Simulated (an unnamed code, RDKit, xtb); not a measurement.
# NaSi2Cl2O: from the formula to a structure, part 2 of 2

Given the formula NaSi2Cl2O (odd number of electrons) and nothing else, which arrangement of the atoms is the most stable in the gas at 1000 K, and what are its properties?

xtb, the unnamed code and PySCF; isolated molecules. Earlier steps stand in the parts before.

### 10 Last filter: a higher level

Each finalist gets a single point at CCSD(T)/def2-SVP + MP2/def2-TZVPP - MP2/def2-SVP.

c315a, CCSD(T)/def2-SVP:

Contents of input.yaml:

```yaml
crystal:
  periodic: [false, false, false]
  atoms:
    - symbol: Cl
      position_ang: [-4.171683, 0.170609, 2.380572]
    - symbol: Cl
      position_ang: [-1.288253, 0.028711, -0.496462]
    - symbol: Na
      position_ang: [-3.888270, -0.194912, -0.204295]
    - symbol: O
      position_ang: [-3.042421, -2.097823, 0.737282]
    - symbol: Si
      position_ang: [-3.089306, -1.830334, 2.493555]
    - symbol: Si
      position_ang: [-1.275057, -1.919622, 0.683327]
basis:
  gaussian: {orbitals: def2-SVP}
magnetization: {spin_polarized: true, initial_magnetization: 1}
correlation: {method: ccsd_t, frozen_orbitals: {O: 1, Si: 5, Na: 1, Cl: 5}}
scf: {omitted_lower_state_checks: [cluster_reference]}
```

On the command line:

```
$ dft run input.yaml --threads 2 --pin off --max-ram 4350MiB --events-out events.jsonl --progress --plain --runs-dir runs
```

Standard output, shortened:

```text
Warning: RAYON_NUM_THREADS=2 ignored (pool sized by the plan → 2); use --threads N
Functional definition: HF
  name "HF"
[...]
909 factors; integrals over basis functions are off by at most 7.6e-4 eV
[...]
mean field -47161.66219224 eV, -1733.1591182422 hartree, gradient 2.8e-6 eV, S^2 0.864749; 0 other end points of the search recorded, 0 dependent functions left out
22 core orbitals not correlated: weight in the atoms' cores, before any rotation towards them, 1.000 or more for the frozen orbitals, at most 0.000 for the correlated occupied ones
reference -47161.66219224 eV, -1733.1591182422 hartree; 19, 18 occupied and 60, 61 virtual orbitals, 909 factors
second order -16.52241430 eV of doubles, -0.00000000 eV of singles
cycle   1  -17.07265008 eV  change   -5.5e-1 eV  update   1.3e-1
[...]
cycle  12  -17.77420269 eV  change   -1.3e-5 eV  update   3.3e-5
perturbative correction -0.55329970 eV, -0.0203333888 hartree
Total energy: -47179.98969463 eV, -1733.8326415319 hartree
Checks for a lower state left out: cluster_reference
```

Wall time 30 s (2 threads of Arm Neoverse V1, shared host); peak memory 0.75 GiB.

### 11 c315a at MP2/def2-TZVPP

Contents of input.yaml:

```yaml
crystal:
  periodic: [false, false, false]
  atoms:
    - {symbol: Cl, position_ang: [-4.171683, 0.170609, 2.380572]}
    - {symbol: Cl, position_ang: [-1.288253, 0.028711, -0.496462]}
    - {symbol: Na, position_ang: [-3.888270, -0.194912, -0.204295]}
    - {symbol: O, position_ang: [-3.042421, -2.097823, 0.737282]}
    - {symbol: Si, position_ang: [-3.089306, -1.830334, 2.493555]}
    - {symbol: Si, position_ang: [-1.275057, -1.919622, 0.683327]}
basis:
  gaussian: {orbitals: def2-TZVPP}
magnetization: {spin_polarized: true, initial_magnetization: 1}
correlation: {method: mp2, frozen_orbitals: {O: 1, Si: 5, Na: 1, Cl: 5}}
```

On the command line:

```
$ dft run input.yaml --threads 2 --pin off --max-ram 4350MiB --events-out events.jsonl --progress --plain --runs-dir runs
```

Standard output, shortened:

```text
Warning: RAYON_NUM_THREADS=2 ignored (pool sized by the plan → 2); use --threads N
[... 2 set-up lines as earlier in the session ...]
[...]
1494 factors; integrals over basis functions are off by at most 1.1e-3 eV
[...]
mean field -47179.86596680 eV, -1733.8280946183 hartree, gradient 1.7e-6 eV, S^2 0.886692; 0 other end points of the search recorded, 0 dependent functions left out
22 core orbitals not correlated: weight in the atoms' cores, before any rotation towards them, 1.000 or more for the frozen orbitals, at most 0.000 for the correlated occupied ones
reference -47179.86596680 eV, -1733.8280946183 hartree; 19, 18 occupied and 190, 191 virtual orbitals, 1494 factors
second order -26.66680619 eV of doubles, -0.00000000 eV of singles
Total energy: -47206.53277299 eV, -1734.8080816704 hartree
```

Wall time 14 s (2 threads of Arm Neoverse V1, shared host); peak memory 0.84 GiB.

### 12 c762 at CCSD(T)/def2-SVP

Contents of input.yaml:

```yaml
crystal:
  periodic: [false, false, false]
  atoms:
    - {symbol: Cl, position_ang: [1.436591, 0.978909, 2.024280]}
    - {symbol: Cl, position_ang: [-1.385782, 0.353376, -2.019250]}
    - {symbol: Na, position_ang: [-0.051590, 1.326279, -0.045866]}
    - {symbol: O, position_ang: [0.222262, -1.027013, 0.127032]}
    - {symbol: Si, position_ang: [1.221707, -1.254964, 1.517949]}
    - {symbol: Si, position_ang: [-0.675110, -1.675368, -1.199566]}
basis:
  gaussian:
    orbitals: def2-SVP
magnetization:
  spin_polarized: true
  initial_magnetization: 1
correlation:
  method: ccsd_t
  frozen_orbitals: {O: 1, Si: 5, Na: 1, Cl: 5}
scf:
  omitted_lower_state_checks: [cluster_reference]
```

On the command line:

```
$ dft run input.yaml --threads 2 --pin off --max-ram 4350MiB --events-out events.jsonl --progress --plain --runs-dir runs
```

Standard output, shortened:

```text
Warning: RAYON_NUM_THREADS=2 ignored (pool sized by the plan → 2); use --threads N
[... 2 set-up lines as earlier in the session ...]
[...]
913 factors; integrals over basis functions are off by at most 7.8e-4 eV
[...]
mean field -47161.47631721 eV, -1733.1522874605 hartree, gradient 2.1e-6 eV, S^2 0.781689; 12 other end points of the search recorded, 0 dependent functions left out
22 core orbitals not correlated: weight in the atoms' cores, before any rotation towards them, 1.000 or more for the frozen orbitals, at most 0.000 for the correlated occupied ones
reference -47161.47631721 eV, -1733.1522874605 hartree; 19, 18 occupied and 60, 61 virtual orbitals, 913 factors
second order -16.42616535 eV of doubles, -0.00000000 eV of singles
cycle   1  -16.99966804 eV  change   -5.7e-1 eV  update   1.4e-1
[...]
cycle  15  -17.77297507 eV  change   -1.6e-5 eV  update   9.3e-6
perturbative correction -0.56526299 eV, -0.0207730316 hartree
Total energy: -47179.81455526 eV, -1733.8262052788 hartree
Checks for a lower state left out: cluster_reference
```

Run time: 44 s. Hardware: 2 threads of Arm Neoverse V1, shared host; peak memory 0.75 GiB.

### 13 The ranking

Energies in kcal/mol from c315a; G adds the thermal terms to the CCSD(T)/def2-SVP + MP2/def2-TZVPP - MP2/def2-SVP energy. The columns left of the relaxed level are at the tight-binding geometries.

```tsv
label	SMILES	spin	GFN2-xTB	HF/STO-3G	r2SCAN-D4/def2-SVP	PBE-D3(BJ)/def2-SVP	HF/def2-SVP	MP2/def2-SVP	CCSD(T)/def2-SVP + MP2/def2-TZVPP - MP2/def2-SVP	G	share at equilibrium	T1
c315a	[Cl]1[Na]2[Cl][Si]3[O]2[Si]13 ‡	doublet	0.0	0.0	0.0	0.0	0.0	0.0	0.0	0.0	86.8 %	0.022
c447c	[Cl][Si]1[O]2[Na][Cl][Si]21 ‡	doublet	3.9	18.5	8.9	12.0	11.5	11.8	9.8	4.6	8.5 %	0.022
c762	[Si]1[Cl][Na]2[Cl][Si][O]12 ‡	doublet	-3.0	4.5	5.3	2.1	4.3	6.5	7.7	5.8	4.7 %	0.050
```

‡ marks the bonded skeleton alone, with all bonds drawn single: no Lewis structure was assigned that passes a check against the bond lengths.

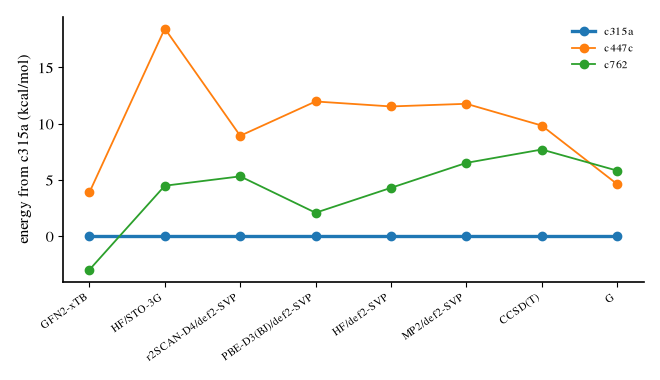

The finalists at each level, measured from c315a.

Lowest found: c315a, `[Cl]1[Na]2[Cl][Si]3[O]2[Si]13` ‡, a doublet of point group Cs. Bond lengths: Cl1–Na3 2.626 Å, Cl2–Na3 2.626 Å, Na3–O4 2.285 Å, Cl1–Si5 2.278 Å, O4–Si5 1.777 Å, Cl2–Si6 2.278 Å, O4–Si6 1.777 Å. Angles: Cl1–Na3–Cl2 101.8°, Cl1–Na3–O4 75.5°, Cl2–Na3–O4 75.5°, Na3–Cl1–Si5 82.8°, Na3–Cl2–Si6 82.8°, Na3–O4–Si5 105.8°, Na3–O4–Si6 105.8°, Si5–O4–Si6 92.4°, Cl1–Si5–O4 95.5°, Cl2–Si6–O4 95.5°. A long bond or contact: Si5–Si6 2.564 Å.

```xyz
6

Cl   -4.1717    0.1706    2.3806
Cl   -1.2883    0.0287   -0.4965
Na   -3.8883   -0.1949   -0.2043
O    -3.0424   -2.0978    0.7373
Si   -3.0893   -1.8303    2.4936
Si   -1.2751   -1.9196    0.6833
```

‡ marks the bonded skeleton alone, with all bonds drawn single: no Lewis structure was assigned that passes a check against the bond lengths.

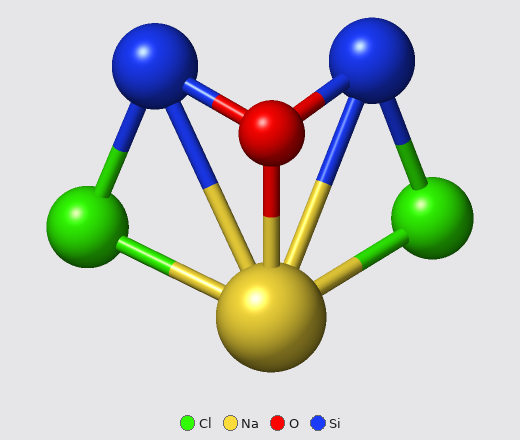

The lowest structure found, seen from a chosen angle (chlorine green, sodium yellow, oxygen red, silicon blue).

### 14 Density, orbitals and dipole (PBE0/def2-TZVPD)

Contents of input.yaml:

```yaml
crystal:
  periodic: [false, false, false]
  atoms:
    - symbol: Cl
      position_ang: [-4.171683, 0.170609, 2.380572]
    - symbol: Cl
      position_ang: [-1.288253, 0.028711, -0.496462]
    - symbol: Na
      position_ang: [-3.888270, -0.194912, -0.204295]
    - symbol: O
      position_ang: [-3.042421, -2.097823, 0.737282]
    - symbol: Si
      position_ang: [-3.089306, -1.830334, 2.493555]
    - symbol: Si
      position_ang: [-1.275057, -1.919622, 0.683327]
basis:
  gaussian: {orbitals: def2-TZVPD}
magnetization: {spin_polarized: true, initial_magnetization: 1}
hamiltonian: {xc: {name: PBE0}}
output: {forces: true, orbitals: {seedname: orbitals}}
```

On the command line:

```
$ dft run input.yaml --threads 2 --pin off --max-ram 4350MiB --events-out events.jsonl --progress --plain --runs-dir runs
```

Standard output, shortened:

```text
Warning: RAYON_NUM_THREADS=2 ignored (pool sized by the plan → 2); use --threads N
Functional definition: PBE0
  name "PBE0"
[...]
1722 factors; their error is unknown
[...]
mean field -47250.73154091 eV, -1736.4323564321 hartree, gradient 4.9e-5 eV, S^2 0.770421; 0 other end points of the search recorded, 0 dependent functions left out
[...]
reference -47250.73159002 eV, -1736.4323582370 hartree; 41, 40 occupied and 212, 213 virtual orbitals, 1722 factors
[...]
Atom 1 at    -1.288253     0.028711    -0.496462 Å, force     0.035187    -0.290937     0.192714 eV/Å
Atom 2 at    -3.888270    -0.194912    -0.204295 Å, force     0.040889    -0.056915     0.043788 eV/Å
Atom 3 at    -3.042421    -2.097823     0.737282 Å, force     0.898499     0.151177     0.893061 eV/Å
Atom 4 at    -3.089306    -1.830334     2.493555 Å, force    -0.008051     0.219345    -1.156859 eV/Å
Atom 5 at    -1.275057    -1.919622     0.683327 Å, force    -1.144648     0.275306    -0.022789 eV/Å
Dipole moment:    -0.701661     0.153193    -0.710777 e Å
```

Run time: 41 s. Hardware: 2 threads of Arm Neoverse V1, shared host; peak memory 1.1 GiB.

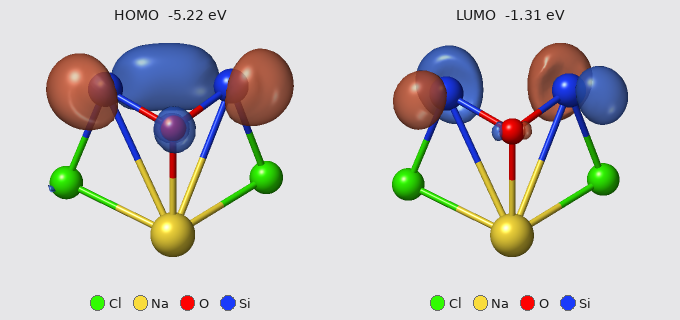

Frontier orbitals of this run (spin up), surfaces at ±0.2 Å^-3/2.

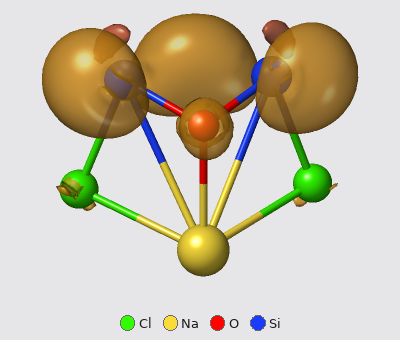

Spin density, surfaces at ±0.03 e/Å³.

### 15 Frequencies after a tight-binding relaxation (GFN2-xTB)

Contents of start.xyz:

```xyz
6
c315a
Cl    -4.171683     0.170609     2.380572
Cl    -1.288253     0.028711    -0.496462
Na    -3.888270    -0.194912    -0.204295
O     -3.042421    -2.097823     0.737282
Si    -3.089306    -1.830334     2.493555
Si    -1.275057    -1.919622     0.683327
```

On the command line:

```
$ xtb start.xyz --gfn 2 --ohess tight --uhf 1
```

Standard output, shortened:

```text
[...]
         ::                     SUMMARY                     ::
         :::::::::::::::::::::::::::::::::::::::::::::::::::::
         :: total energy             -17.004712074308 Eh    ::
         :: gradient norm              0.000175999404 Eh/a0 ::
         :: HOMO-LUMO gap              1.200912823332 eV    ::
         ::.................................................::
         :: SCC energy               -17.033831752441 Eh    ::
         :: -> isotropic ES            0.101518028239 Eh    ::
         :: -> anisotropic ES         -0.012085492133 Eh    ::
         :: -> anisotropic XC         -0.004639287979 Eh    ::
         :: -> dispersion             -0.006654551865 Eh    ::
         :: repulsion energy           0.029119678133 Eh    ::
         :: add. restraining           0.000000000000 Eh    ::
         :: total charge              -0.000000000000 e     ::
         :::::::::::::::::::::::::::::::::::::::::::::::::::::
[...]
          | TOTAL ENERGY              -17.004712074310 Eh   |
          | TOTAL ENTHALPY            -16.987555566020 Eh   |
          | TOTAL FREE ENERGY         -17.033148089234 Eh   |
          | GRADIENT NORM               0.000175897119 Eh/α |
[...]
```

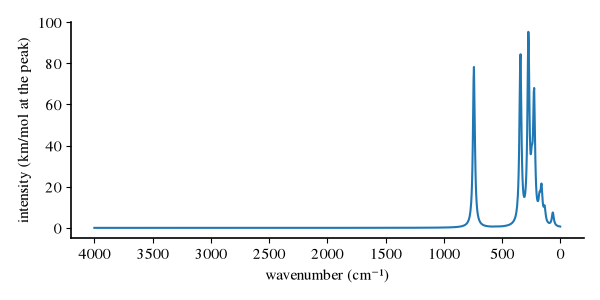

Harmonic infrared spectrum, unscaled, lines broadened by 10 cm⁻¹.

### 16 The cation at the same geometry (PBE0/def2-TZVPD)

Contents of input.yaml:

```yaml
crystal:
  periodic: [false, false, false]
  atoms:
    - {symbol: Cl, position_ang: [-4.171683, 0.170609, 2.380572]}
    - {symbol: Cl, position_ang: [-1.288253, 0.028711, -0.496462]}
    - {symbol: Na, position_ang: [-3.888270, -0.194912, -0.204295]}
    - {symbol: O, position_ang: [-3.042421, -2.097823, 0.737282]}
    - {symbol: Si, position_ang: [-3.089306, -1.830334, 2.493555]}
    - {symbol: Si, position_ang: [-1.275057, -1.919622, 0.683327]}
basis:
  gaussian: {orbitals: def2-TZVPD}
total_charge: 1
magnetization: {spin_polarized: false}
hamiltonian: {xc: pbe0}
```

On the command line:

```
$ dft run input.yaml --threads 2 --pin off --max-ram 4350MiB --events-out events.jsonl --progress --plain --runs-dir runs
```

Standard output, shortened:

```text
Warning: RAYON_NUM_THREADS=2 ignored (pool sized by the plan → 2); use --threads N
[... 2 set-up lines as earlier in the session ...]
[...]
1722 factors; their error is unknown
[...]
mean field -47243.76148541 eV, -1736.1762116172 hartree, gradient 1.9e-5 eV, S^2 0.000000; 0 other end points of the search recorded, 0 dependent functions left out
reference -47243.76153857 eV, -1736.1762135707 hartree; 40, 40 occupied and 213, 213 virtual orbitals, 1722 factors
Total energy: -47243.76153857 eV, -1736.1762135707 hartree
```

Run time: 11 s. Hardware: 2 threads of Arm Neoverse V1, shared host; peak memory 0.72 GiB.

Difference from the parent: 6.97 eV. Only this spin of the product was run; a higher spin can lie lower.

### 17 The anion at the same geometry (PBE0/def2-TZVPD)

Edit input.yaml of step 16 so:

```diff
@@ -10,5 +10,8 @@
 basis:
-  gaussian: {orbitals: def2-TZVPD}
-total_charge: 1
-magnetization: {spin_polarized: false}
-hamiltonian: {xc: pbe0}
+  gaussian:
+    orbitals: def2-TZVPD
+total_charge: -1
+hamiltonian:
+  xc: {name: PBE0}
+scf:
+  lower_state_search: "off"
```

On the command line:

```
$ dft run input.yaml --threads 2 --pin off --max-ram 4350MiB --events-out events.jsonl --progress --plain --runs-dir runs
```

Standard output, shortened:

```text
Warning: RAYON_NUM_THREADS=2 ignored (pool sized by the plan → 2); use --threads N
[... 2 set-up lines as earlier in the session ...]
[...]
1722 factors; their error is unknown
[...]
mean field -47251.77687798 eV, -1736.4707718609 hartree, gradient 5.6e-6 eV, S^2 0.000000; 0 other end points of the search recorded, 0 dependent functions left out
reference -47251.77693620 eV, -1736.4707740005 hartree; 41, 41 occupied and 212, 212 virtual orbitals, 1722 factors
Total energy: -47251.77693620 eV, -1736.4707740005 hartree
Checks for a lower state left out: stability, starts, cluster_reference, orbital_swaps, neighbouring_geometries, increment
```

Run time: 8.1 s. Hardware: 2 threads of Arm Neoverse V1, shared host; peak memory 0.72 GiB.

Parent less the species with the added electron: 1.05 eV.

### 18 The quartet at the same geometry (PBE0/def2-TZVPD)

Edit input.yaml of step 17 so:

```diff
@@ -12,6 +12,6 @@
     orbitals: def2-TZVPD
-total_charge: -1
+magnetization:
+  spin_polarized: true
+  initial_magnetization: 3
 hamiltonian:
   xc: {name: PBE0}
-scf:
-  lower_state_search: "off"
```

On the command line:

```
$ dft run input.yaml --threads 2 --pin off --max-ram 4350MiB --events-out events.jsonl --progress --plain --runs-dir runs
```

Standard output, shortened:

```text
Warning: RAYON_NUM_THREADS=2 ignored (pool sized by the plan → 2); use --threads N
[... 2 set-up lines as earlier in the session ...]
[...]
1722 factors; their error is unknown
[...]
mean field -47247.14257494 eV, -1736.3004643657 hartree, gradient 1.1e-5 eV, S^2 3.766575; 4 other end points of the search recorded, 0 dependent functions left out
reference -47247.14262896 eV, -1736.3004663508 hartree; 42, 39 occupied and 211, 214 virtual orbitals, 1722 factors
Total energy: -47247.14262896 eV, -1736.3004663508 hartree
```

Run time: 89 s. Hardware: 2 threads of Arm Neoverse V1, shared host; peak memory 1.8 GiB.

It lies 3.59 eV above the doublet.

### 19 Results

The summary covers parts 1 to 2.

```
                                                      quantity                                                                                value
                                        lowest structure found                                         [Cl]1[Na]2[Cl][Si]3[O]2[Si]13 ‡, doublet, Cs
                                                 next finalist                     [Cl][Si]1[O]2[Na][Cl][Si]21 ‡, doublet, 4.6 kcal/mol higher in G
                     share at equilibrium, among the finalists                                                                               86.8 %
                                                        funnel  86 starts, 32 minima at GFN2-xTB, 16 screening runs, 1 rescued, 6 relaxed, 3 ranked
harmonic wavenumbers, lowest and highest (PBE-D3(BJ)/def2-SVP)                                                                      68 and 704 cm⁻¹
                           rotational constants, same geometry                                                       0.06461, 0.03781, 0.02864 cm⁻¹
                               dipole moment (PBE0/def2-TZVPD)                                                                               4.85 D
          HOMO energy (highest over α and β) (PBE0/def2-TZVPD)                                                                             -5.22 eV
           LUMO energy (lowest over α and β) (PBE0/def2-TZVPD)                                                                             -2.59 eV
            vertical ionisation energy (to the singlet cation)                                                                              6.97 eV
                                    vertical electron affinity                                                                              1.05 eV
                                 vertical quartet less doublet                                                                             +3.59 eV
```

**Reading.** The lowest structure found is `[Cl]1[Na]2[Cl][Si]3[O]2[Si]13` ‡. The next finalist is drawn with the same bonds, or is the same ion pair with the metal elsewhere. HF/STO-3G, r2SCAN-D4/def2-SVP, PBE-D3(BJ)/def2-SVP, HF/def2-SVP and MP2/def2-SVP already put its bonding pattern lowest among the structures in one piece; GFN2-xTB favours the doublet [Si]1[Cl][Na]2[Cl][Si][O]12 ‡. A large T1 diagnostic among the finalists warns that one reference determinant may not suffice. It concerns: the finalist [Si]1[Cl][Na]2[Cl][Si][O]12 ‡ (doublet). 15 minima inside the window were never screened. The search is not exhaustive (a finite list of starts, one conformer a finalist), so a lower isomer can't be ruled out. Patterns outside the rules of the enumeration were met only by chance.

‡ marks the bonded skeleton alone, with all bonds drawn single: no Lewis structure was assigned that passes a check against the bond lengths.
